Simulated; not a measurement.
# Run report: AlNH$_{4}$OF$_{2}$, molecular dynamics (part 1 of 4)

System: AlNH$_{4}$OF$_{2}$.
Method: RKS r2SCAN-D4/def2-SVP.

It belongs to a series of runs on one base structure; here: dynamics from the highest image of the converged band. Figures and captions count atoms from 1; the log counts them from 0 in places.

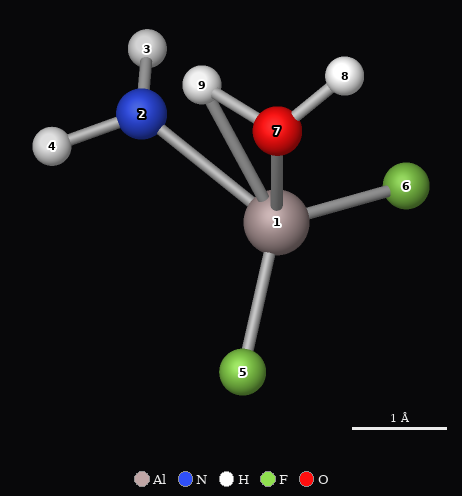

*The starting structure (ball-and-stick view, seen at a tilt; atoms are numbered from 1 in the order of the input). Sticks mark near contacts.*

### Summary

```tsv
quantity	value
outcome	finished
mean temperature over the second half	91 K
trajectory	200 steps, 100 fs
ensemble	nve
temperature in the input	100.0 K
time step	0.5 fs
potential energy (last step)	−15625.0405 eV
mean-field energy (last step)	−15625.0056 eV
largest force (length of the vector) (last step)	0.732 eV/Å
hardware	4 threads of Arm Neoverse V2, 24 GiB of memory available, shared host
wall time	4.1 min (CPU time 16 min)
peak memory	0.15 GiB
```

### Notes

So short a trajectory is not equilibrated.

### The input
```yaml
crystal:
  periodic: [false, false, false]
  atoms:
    - { symbol: Al, position_ang: [-0.027603, 0.218712, 0.19726] }
    - { symbol: "N", position_ang: [-0.015093, 0.075819, 2.067389] }
    - { symbol: H, position_ang: [-0.759534, -0.440546, 2.535404] }
    - { symbol: H, position_ang: [0.851527, -0.112166, 2.570982] }
    - { symbol: F, position_ang: [1.425425, 0.006165, -0.584323] }
    - { symbol: F, position_ang: [-1.427387, -0.321138, -0.531576] }
    - { symbol: O, position_ang: [-0.287262, 2.03033, 0.680078] }
    - { symbol: H, position_ang: [-1.097878, 2.521413, 0.491036] }
    - { symbol: H, position_ang: [-0.288393, 1.497911, 1.663651] }
basis:
  gaussian: { orbitals: def2-SVP }
hamiltonian:
  xc: r2scan
  dispersion: d4
md:
  timestep: 0.5
  n_steps: 200
  ensemble: nve
  temperature: 100.0
  initial_velocities: maxwell_boltzmann
  seed: 7187
```

Command:
```bash
dft run input.yaml --threads 4 --pin off --max-ram 5120MiB --backend cpu --events-out ev --progress --plain --runs-dir out
```

### Log
```
Engine: dft, aarch64-unknown-linux-gnu
Functional definition: r2SCAN
  parameter k0 = 0.174
  parameter k1 = 0.065
  parameter a1 = 4.9479
  exchange = r2scan_x(k0 = k0, k1 = k1, a1 = a1)
  correlation = r2scan_c
1036 factors; their error is unknown
mean field evaluation 1: about -15613.6043 eV, gradient 8.1e1 eV
mean field evaluation 2: about -15597.2906 eV, gradient 1.2e2 eV
mean field evaluation 4: about -15625.0263 eV, gradient 4.8e0 eV
mean field evaluation 8: about -15625.0726 eV, gradient 1.0e-1 eV
mean field evaluation 16: about -15625.0178 eV, gradient 9.8e-5 eV
mean field -15625.01781296 eV, -574.2088136088 hartree, gradient 1.5e-5 eV, S^2 0.000000; 0 other end points of the search recorded, 0 dependent functions left out
the calculation of the forces begins
reference -15625.01782534 eV, -574.2088140638 hartree; 25, 25 occupied and 69, 69 virtual orbitals, 1036 factors
md step     0: t =     0.00 fs  T =   100.0 K  F+E_penalty+E_count = -15625.05286235 eV  E_kin = 0.090482 eV  conserved = -15624.96238035 eV  (27 SCF iters)
these checks for a lower state are left out or cut short: starts, cluster_reference, orbital_swaps, neighbouring_geometries, increment
1036 factors; their error is unknown
mean field -15625.01720559 eV, -574.2087912882 hartree, gradient 5.8e-6 eV, S^2 0.000000; 0 other end points of the search recorded, 0 dependent functions left out
the calculation of the forces begins
reference -15625.01721797 eV, -574.2087917432 hartree; 25, 25 occupied and 69, 69 virtual orbitals, 1036 factors
md step     1: t =     0.50 fs  T =    99.3 K  F+E_penalty+E_count = -15625.05225805 eV  E_kin = 0.089883 eV  conserved = -15624.96237478 eV  (30 SCF iters)
[... from here on the SCF iterations and repeated set-up lines of each step are left out, up to the last step ...]
md step     2: t =     1.00 fs  T =    97.2 K  F+E_penalty+E_count = -15625.05030205 eV  E_kin = 0.087946 eV  conserved = -15624.96235604 eV  (30 SCF iters)
md step     3: t =     1.50 fs  T =    93.9 K  F+E_penalty+E_count = -15625.04729403 eV  E_kin = 0.084963 eV  conserved = -15624.96233112 eV  (30 SCF iters)
md step     4: t =     2.00 fs  T =    89.9 K  F+E_penalty+E_count = -15625.04363337 eV  E_kin = 0.081326 eV  conserved = -15624.96230773 eV  (30 SCF iters)
md step     5: t =     2.50 fs  T =    85.5 K  F+E_penalty+E_count = -15625.03969714 eV  E_kin = 0.077406 eV  conserved = -15624.96229146 eV  (30 SCF iters)
md step     6: t =     3.00 fs  T =    81.2 K  F+E_penalty+E_count = -15625.03575193 eV  E_kin = 0.073468 eV  conserved = -15624.96228377 eV  (30 SCF iters)
md step     7: t =     3.50 fs  T =    77.0 K  F+E_penalty+E_count = -15625.03192978 eV  E_kin = 0.069648 eV  conserved = -15624.96228206 eV  (30 SCF iters)
md step     8: t =     4.00 fs  T =    72.9 K  F+E_penalty+E_count = -15625.02826640 eV  E_kin = 0.065984 eV  conserved = -15624.96228191 eV  (30 SCF iters)
md step     9: t =     4.50 fs  T =    69.1 K  F+E_penalty+E_count = -15625.02477176 eV  E_kin = 0.062493 eV  conserved = -15624.96227909 eV  (30 SCF iters)
md step    10: t =     5.00 fs  T =    65.5 K  F+E_penalty+E_count = -15625.02149529 eV  E_kin = 0.059223 eV  conserved = -15624.96227195 eV  (30 SCF iters)
md step    11: t =     5.50 fs  T =    62.2 K  F+E_penalty+E_count = -15625.01855176 eV  E_kin = 0.056290 eV  conserved = -15624.96226200 eV  (30 SCF iters)
md step    12: t =     6.00 fs  T =    59.5 K  F+E_penalty+E_count = -15625.01609601 eV  E_kin = 0.053842 eV  conserved = -15624.96225361 eV  (30 SCF iters)
md step    13: t =     6.50 fs  T =    57.5 K  F+E_penalty+E_count = -15625.01425626 eV  E_kin = 0.052005 eV  conserved = -15624.96225167 eV  (30 SCF iters)
md step    14: t =     7.00 fs  T =    56.1 K  F+E_penalty+E_count = -15625.01305911 eV  E_kin = 0.050800 eV  conserved = -15624.96225909 eV  (30 SCF iters)
md step    15: t =     7.50 fs  T =    55.4 K  F+E_penalty+E_count = -15625.01238567 eV  E_kin = 0.050111 eV  conserved = -15624.96227486 eV  (30 SCF iters)
md step    16: t =     8.00 fs  T =    54.9 K  F+E_penalty+E_count = -15625.01198815 eV  E_kin = 0.049694 eV  conserved = -15624.96229400 eV  (30 SCF iters)
md step    17: t =     8.50 fs  T =    54.4 K  F+E_penalty+E_count = -15625.01156806 eV  E_kin = 0.049259 eV  conserved = -15624.96230947 eV  (30 SCF iters)
md step    18: t =     9.00 fs  T =    53.7 K  F+E_penalty+E_count = -15625.01088501 eV  E_kin = 0.048570 eV  conserved = -15624.96231544 eV  (27 SCF iters)
md step    19: t =     9.50 fs  T =    52.5 K  F+E_penalty+E_count = -15625.00984677 eV  E_kin = 0.047537 eV  conserved = -15624.96230996 eV  (30 SCF iters)
md step    20: t =    10.00 fs  T =    51.1 K  F+E_penalty+E_count = -15625.00853913 eV  E_kin = 0.046243 eV  conserved = -15624.96229587 eV  (30 SCF iters)
md step    21: t =    10.50 fs  T =    49.6 K  F+E_penalty+E_count = -15625.00718279 eV  E_kin = 0.044904 eV  conserved = -15624.96227913 eV  (30 SCF iters)
md step    22: t =    11.00 fs  T =    48.4 K  F+E_penalty+E_count = -15625.00604077 eV  E_kin = 0.043775 eV  conserved = -15624.96226608 eV  (30 SCF iters)
md step    23: t =    11.50 fs  T =    47.6 K  F+E_penalty+E_count = -15625.00531939 eV  E_kin = 0.043059 eV  conserved = -15624.96226082 eV  (30 SCF iters)
md step    24: t =    12.00 fs  T =    47.3 K  F+E_penalty+E_count = -15625.00510349 eV  E_kin = 0.042839 eV  conserved = -15624.96226401 eV  (30 SCF iters)
md step    25: t =    12.50 fs  T =    47.6 K  F+E_penalty+E_count = -15625.00534522 eV  E_kin = 0.043072 eV  conserved = -15624.96227329 eV  (30 SCF iters)
md step    26: t =    13.00 fs  T =    48.2 K  F+E_penalty+E_count = -15625.00590049 eV  E_kin = 0.043616 eV  conserved = -15624.96228473 eV  (30 SCF iters)
md step    27: t =    13.50 fs  T =    49.0 K  F+E_penalty+E_count = -15625.00659102 eV  E_kin = 0.044297 eV  conserved = -15624.96229444 eV  (30 SCF iters)
md step    28: t =    14.00 fs  T =    49.7 K  F+E_penalty+E_count = -15625.00726596 eV  E_kin = 0.044966 eV  conserved = -15624.96229985 eV  (30 SCF iters)
md step    29: t =    14.50 fs  T =    50.3 K  F+E_penalty+E_count = -15625.00784308 eV  E_kin = 0.045543 eV  conserved = -15624.96230037 eV  (30 SCF iters)
md step    30: t =    15.00 fs  T =    50.9 K  F+E_penalty+E_count = -15625.00831817 eV  E_kin = 0.046021 eV  conserved = -15624.96229739 eV  (30 SCF iters)
md step    31: t =    15.50 fs  T =    51.3 K  F+E_penalty+E_count = -15625.00874352 eV  E_kin = 0.046450 eV  conserved = -15624.96229349 eV  (30 SCF iters)
md step    32: t =    16.00 fs  T =    51.8 K  F+E_penalty+E_count = -15625.00918783 eV  E_kin = 0.046897 eV  conserved = -15624.96229103 eV  (30 SCF iters)
md step    33: t =    16.50 fs  T =    52.4 K  F+E_penalty+E_count = -15625.00969974 eV  E_kin = 0.047409 eV  conserved = -15624.96229072 eV  (30 SCF iters)
md step    34: t =    17.00 fs  T =    53.1 K  F+E_penalty+E_count = -15625.01029665 eV  E_kin = 0.048006 eV  conserved = -15624.96229106 eV  (30 SCF iters)
md step    35: t =    17.50 fs  T =    53.8 K  F+E_penalty+E_count = -15625.01098697 eV  E_kin = 0.048698 eV  conserved = -15624.96228922 eV  (29 SCF iters)
md step    36: t =    18.00 fs  T =    54.7 K  F+E_penalty+E_count = -15625.01181175 eV  E_kin = 0.049529 eV  conserved = -15624.96228309 eV  (29 SCF iters)
md step    37: t =    18.50 fs  T =    55.9 K  F+E_penalty+E_count = -15625.01287465 eV  E_kin = 0.050601 eV  conserved = -15624.96227330 eV  (28 SCF iters)
md step    38: t =    19.00 fs  T =    57.5 K  F+E_penalty+E_count = -15625.01433144 eV  E_kin = 0.052068 eV  conserved = -15624.96226358 eV  (29 SCF iters)
md step    39: t =    19.50 fs  T =    59.8 K  F+E_penalty+E_count = -15625.01633251 eV  E_kin = 0.054073 eV  conserved = -15624.96225930 eV  (29 SCF iters)
md step    40: t =    20.00 fs  T =    62.6 K  F+E_penalty+E_count = -15625.01894081 eV  E_kin = 0.056676 eV  conserved = -15624.96226496 eV  (29 SCF iters)
md step    41: t =    20.50 fs  T =    66.1 K  F+E_penalty+E_count = -15625.02206397 eV  E_kin = 0.059782 eV  conserved = -15624.96228189 eV  (29 SCF iters)
md step    42: t =    21.00 fs  T =    69.8 K  F+E_penalty+E_count = -15625.02543415 eV  E_kin = 0.063127 eV  conserved = -15624.96230763 eV  (29 SCF iters)
md step    43: t =    21.50 fs  T =    73.3 K  F+E_penalty+E_count = -15625.02864643 eV  E_kin = 0.066310 eV  conserved = -15624.96233676 eV  (29 SCF iters)
md step    44: t =    22.00 fs  T =    76.1 K  F+E_penalty+E_count = -15625.03124326 eV  E_kin = 0.068880 eV  conserved = -15624.96236290 eV  (29 SCF iters)
md step    45: t =    22.50 fs  T =    77.8 K  F+E_penalty+E_count = -15625.03281654 eV  E_kin = 0.070437 eV  conserved = -15624.96237973 eV  (29 SCF iters)
md step    46: t =    23.00 fs  T =    78.2 K  F+E_penalty+E_count = -15625.03310222 eV  E_kin = 0.070719 eV  conserved = -15624.96238344 eV  (29 SCF iters)
md step    47: t =    23.50 fs  T =    77.0 K  F+E_penalty+E_count = -15625.03204233 eV  E_kin = 0.069669 eV  conserved = -15624.96237287 eV  (29 SCF iters)
md step    48: t =    24.00 fs  T =    74.6 K  F+E_penalty+E_count = -15625.02980427 eV  E_kin = 0.067454 eV  conserved = -15624.96234982 eV  (29 SCF iters)
md step    49: t =    24.50 fs  T =    71.2 K  F+E_penalty+E_count = -15625.02675199 eV  E_kin = 0.064433 eV  conserved = -15624.96231882 eV  (29 SCF iters)
md step    50: t =    25.00 fs  T =    67.5 K  F+E_penalty+E_count = -15625.02337356 eV  E_kin = 0.061087 eV  conserved = -15624.96228641 eV  (29 SCF iters)
md step    51: t =    25.50 fs  T =    64.0 K  F+E_penalty+E_count = -15625.02017902 eV  E_kin = 0.057920 eV  conserved = -15624.96225937 eV  (29 SCF iters)
md step    52: t =    26.00 fs  T =    61.2 K  F+E_penalty+E_count = -15625.01759318 eV  E_kin = 0.055350 eV  conserved = -15624.96224327 eV  (29 SCF iters)
md step    53: t =    26.50 fs  T =    59.3 K  F+E_penalty+E_count = -15625.01586895 eV  E_kin = 0.053628 eV  conserved = -15624.96224090 eV  (29 SCF iters)
md step    54: t =    27.00 fs  T =    58.3 K  F+E_penalty+E_count = -15625.01504262 eV  E_kin = 0.052791 eV  conserved = -15624.96225205 eV  (29 SCF iters)
md step    55: t =    27.50 fs  T =    58.2 K  F+E_penalty+E_count = -15625.01493849 eV  E_kin = 0.052665 eV  conserved = -15624.96227361 eV  (29 SCF iters)
md step    56: t =    28.00 fs  T =    58.5 K  F+E_penalty+E_count = -15625.01521991 eV  E_kin = 0.052920 eV  conserved = -15624.96230014 eV  (29 SCF iters)
md step    57: t =    28.50 fs  T =    58.7 K  F+E_penalty+E_count = -15625.01547748 eV  E_kin = 0.053153 eV  conserved = -15624.96232473 eV  (28 SCF iters)
md step    58: t =    29.00 fs  T =    58.6 K  F+E_penalty+E_count = -15625.01534024 eV  E_kin = 0.053000 eV  conserved = -15624.96233988 eV  (29 SCF iters)
md step    59: t =    29.50 fs  T =    57.7 K  F+E_penalty+E_count = -15625.01459102 eV  E_kin = 0.052251 eV  conserved = -15624.96233977 eV  (29 SCF iters)
md step    60: t =    30.00 fs  T =    56.3 K  F+E_penalty+E_count = -15625.01325386 eV  E_kin = 0.050931 eV  conserved = -15624.96232277 eV  (29 SCF iters)
md step    61: t =    30.50 fs  T =    54.5 K  F+E_penalty+E_count = -15625.01161589 eV  E_kin = 0.049323 eV  conserved = -15624.96229292 eV  (29 SCF iters)
md step    62: t =    31.00 fs  T =    52.9 K  F+E_penalty+E_count = -15625.01015730 eV  E_kin = 0.047897 eV  conserved = -15624.96226053 eV  (29 SCF iters)
md step    63: t =    31.50 fs  T =    52.1 K  F+E_penalty+E_count = -15625.00939058 eV  E_kin = 0.047152 eV  conserved = -15624.96223842 eV  (29 SCF iters)
md step    64: t =    32.00 fs  T =    52.4 K  F+E_penalty+E_count = -15625.00966135 eV  E_kin = 0.047424 eV  conserved = -15624.96223686 eV  (29 SCF iters)
md step    65: t =    32.50 fs  T =    53.9 K  F+E_penalty+E_count = -15625.01099220 eV  E_kin = 0.048734 eV  conserved = -15624.96225828 eV  (29 SCF iters)
md step    66: t =    33.00 fs  T =    56.1 K  F+E_penalty+E_count = -15625.01304758 eV  E_kin = 0.050752 eV  conserved = -15624.96229557 eV  (29 SCF iters)
md step    67: t =    33.50 fs  T =    58.5 K  F+E_penalty+E_count = -15625.01524404 eV  E_kin = 0.052909 eV  conserved = -15624.96233517 eV  (29 SCF iters)
md step    68: t =    34.00 fs  T =    60.3 K  F+E_penalty+E_count = -15625.01695786 eV  E_kin = 0.054594 eV  conserved = -15624.96236343 eV  (29 SCF iters)
md step    69: t =    34.50 fs  T =    61.2 K  F+E_penalty+E_count = -15625.01773614 eV  E_kin = 0.055364 eV  conserved = -15624.96237242 eV  (29 SCF iters)
md step    70: t =    35.00 fs  T =    60.9 K  F+E_penalty+E_count = -15625.01742343 eV  E_kin = 0.055062 eV  conserved = -15624.96236182 eV  (29 SCF iters)
md step    71: t =    35.50 fs  T =    59.5 K  F+E_penalty+E_count = -15625.01616913 eV  E_kin = 0.053831 eV  conserved = -15624.96233778 eV  (29 SCF iters)
md step    72: t =    36.00 fs  T =    57.5 K  F+E_penalty+E_count = -15625.01433716 eV  E_kin = 0.052028 eV  conserved = -15624.96230875 eV  (29 SCF iters)
md step    73: t =    36.50 fs  T =    55.4 K  F+E_penalty+E_count = -15625.01237698 eV  E_kin = 0.050095 eV  conserved = -15624.96228178 eV  (29 SCF iters)
md step    74: t =    37.00 fs  T =    53.5 K  F+E_penalty+E_count = -15625.01071279 eV  E_kin = 0.048452 eV  conserved = -15624.96226070 eV  (30 SCF iters)
md step    75: t =    37.50 fs  T =    52.4 K  F+E_penalty+E_count = -15625.00968057 eV  E_kin = 0.047434 eV  conserved = -15624.96224638 eV  (23 SCF iters)
md step    76: t =    38.00 fs  T =    52.2 K  F+E_penalty+E_count = -15625.00951027 eV  E_kin = 0.047272 eV  conserved = -15624.96223850 eV  (23 SCF iters)
md step    77: t =    38.50 fs  T =    53.1 K  F+E_penalty+E_count = -15625.01032783 eV  E_kin = 0.048091 eV  conserved = -15624.96223729 eV  (27 SCF iters)
md step    78: t =    39.00 fs  T =    55.2 K  F+E_penalty+E_count = -15625.01215103 eV  E_kin = 0.049907 eV  conserved = -15624.96224428 eV  (29 SCF iters)
md step    79: t =    39.50 fs  T =    58.1 K  F+E_penalty+E_count = -15625.01486881 eV  E_kin = 0.052608 eV  conserved = -15624.96226109 eV  (29 SCF iters)
md step    80: t =    40.00 fs  T =    61.8 K  F+E_penalty+E_count = -15625.01821936 eV  E_kin = 0.055932 eV  conserved = -15624.96228759 eV  (29 SCF iters)
md step    81: t =    40.50 fs  T =    65.7 K  F+E_penalty+E_count = -15625.02179757 eV  E_kin = 0.059478 eV  conserved = -15624.96231971 eV  (29 SCF iters)
md step    82: t =    41.00 fs  T =    69.4 K  F+E_penalty+E_count = -15625.02512244 eV  E_kin = 0.062774 eV  conserved = -15624.96234882 eV  (29 SCF iters)
md step    83: t =    41.50 fs  T =    72.3 K  F+E_penalty+E_count = -15625.02777010 eV  E_kin = 0.065406 eV  conserved = -15624.96236411 eV  (29 SCF iters)
md step    84: t =    42.00 fs  T =    74.2 K  F+E_penalty+E_count = -15625.02953716 eV  E_kin = 0.067180 eV  conserved = -15624.96235725 eV  (29 SCF iters)
md step    85: t =    42.50 fs  T =    75.4 K  F+E_penalty+E_count = -15625.03056128 eV  E_kin = 0.068233 eV  conserved = -15624.96232805 eV  (29 SCF iters)
md step    86: t =    43.00 fs  T =    76.3 K  F+E_penalty+E_count = -15625.03131709 eV  E_kin = 0.069030 eV  conserved = -15624.96228731 eV  (29 SCF iters)
md step    87: t =    43.50 fs  T =    77.6 K  F+E_penalty+E_count = -15625.03244772 eV  E_kin = 0.070195 eV  conserved = -15624.96225319 eV  (29 SCF iters)
md step    88: t =    44.00 fs  T =    79.8 K  F+E_penalty+E_count = -15625.03448122 eV  E_kin = 0.072237 eV  conserved = -15624.96224404 eV  (29 SCF iters)
md step    89: t =    44.50 fs  T =    83.2 K  F+E_penalty+E_count = -15625.03755575 eV  E_kin = 0.075288 eV  conserved = -15624.96226789 eV  (29 SCF iters)
md step    90: t =    45.00 fs  T =    87.3 K  F+E_penalty+E_count = -15625.04129954 eV  E_kin = 0.078981 eV  conserved = -15624.96231808 eV  (29 SCF iters)
md step    91: t =    45.50 fs  T =    91.2 K  F+E_penalty+E_count = -15625.04493512 eV  E_kin = 0.082559 eV  conserved = -15624.96237565 eV  (29 SCF iters)
md step    92: t =    46.00 fs  T =    94.1 K  F+E_penalty+E_count = -15625.04756667 eV  E_kin = 0.085148 eV  conserved = -15624.96241890 eV  (29 SCF iters)
md step    93: t =    46.50 fs  T =    95.1 K  F+E_penalty+E_count = -15625.04852010 eV  E_kin = 0.086089 eV  conserved = -15624.96243132 eV  (29 SCF iters)
md step    94: t =    47.00 fs  T =    94.2 K  F+E_penalty+E_count = -15625.04760090 eV  E_kin = 0.085193 eV  conserved = -15624.96240769 eV  (29 SCF iters)
md step    95: t =    47.50 fs  T =    91.5 K  F+E_penalty+E_count = -15625.04517899 eV  E_kin = 0.082824 eV  conserved = -15624.96235488 eV  (29 SCF iters)
md step    96: t =    48.00 fs  T =    88.2 K  F+E_penalty+E_count = -15625.04208418 eV  E_kin = 0.079795 eV  conserved = -15624.96228882 eV  (28 SCF iters)
md step    97: t =    48.50 fs  T =    85.2 K  F+E_penalty+E_count = -15625.03935653 eV  E_kin = 0.077127 eV  conserved = -15624.96222939 eV  (29 SCF iters)
md step    98: t =    49.00 fs  T =    83.7 K  F+E_penalty+E_count = -15625.03793227 eV  E_kin = 0.075738 eV  conserved = -15624.96219472 eV  (29 SCF iters)
md step    99: t =    49.50 fs  T =    84.2 K  F+E_penalty+E_count = -15625.03835698 eV  E_kin = 0.076161 eV  conserved = -15624.96219619 eV  (29 SCF iters)
md step   100: t =    50.00 fs  T =    86.6 K  F+E_penalty+E_count = -15625.04060740 eV  E_kin = 0.078373 eV  conserved = -15624.96223462 eV  (29 SCF iters)
md step   101: t =    50.50 fs  T =    90.4 K  F+E_penalty+E_count = -15625.04408020 eV  E_kin = 0.081781 eV  conserved = -15624.96229948 eV  (29 SCF iters)
md step   102: t =    51.00 fs  T =    94.4 K  F+E_penalty+E_count = -15625.04776519 eV  E_kin = 0.085395 eV  conserved = -15624.96236996 eV  (29 SCF iters)
md step   103: t =    51.50 fs  T =    97.4 K  F+E_penalty+E_count = -15625.05057526 eV  E_kin = 0.088155 eV  conserved = -15624.96242069 eV  (29 SCF iters)
```
